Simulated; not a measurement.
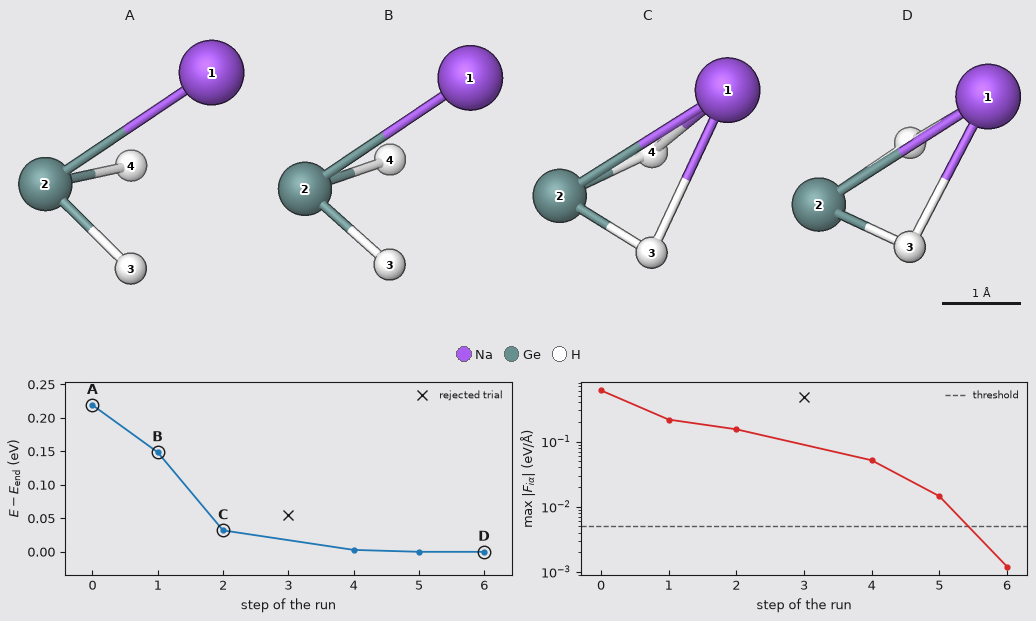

Frames of a relaxation of NaGeH2 (multiplicity 2), marked on the history of the run. The picture is a ball-and-stick view, seen from a free direction.

Theory: UKS PBE0-D4/def2-TZVP. (force threshold 0.005 eV/Å; at most 200 steps)

What happens along the run?

Answer. Na1 moves most after the best rigid fit: 0.38 Å. Largest moves by element: Na 0.38 Å, H 0.35 Å, Ge 0.33 Å. Near-neighbour distances that change, for instance: Na1–H3 2.768 → 2.189 Å, Na1–H4 2.765 → 2.189 Å, Ge2–H3 1.674 → 1.656 Å. Among the angles between lasting bonds that change: Na1–Ge2–H3 71.9° → 51.9°, H3–Ge2–H4 86.1° → 88.4°. Over 5 accepted moves (6 points after the start) the energy falls by 0.219 eV. The largest force component goes from 0.61 to 0.0012 eV/Å. The line search rejected the trial step at point 3 of the run, counted from 0. From step 0 to 1: Na and H atoms move most (0.08 Å), energy −0.071 eV. From step 1 to 2: Na1 moves most (0.19 Å), energy −0.117 eV. From step 2 to 6: Ge2 moves most (0.13 Å), energy −0.032 eV.

```
step  E − E(0), eV  largest force component, eV/Å      note
   0        0.0000                         0.6098          
   1       -0.0705                         0.2175          
   2       -0.1871                         0.1542          
   3       -0.1643                         0.4776  rejected
   4       -0.2163                         0.0516          
   5       -0.2192                         0.0145          
   6       -0.2192                         0.0012
```

Timing: the PBE0-D4/def2-TZVP relaxation behind this (4 atoms in its input) took 20 s of wall time on 2 threads of Intel Xeon Platinum 8259CL. Launch command: `dft run in.yaml --threads 2 --pin off --events-out ev --progress --plain --max-ram 4352MiB`. The host was shared with other jobs. The program was a development build.
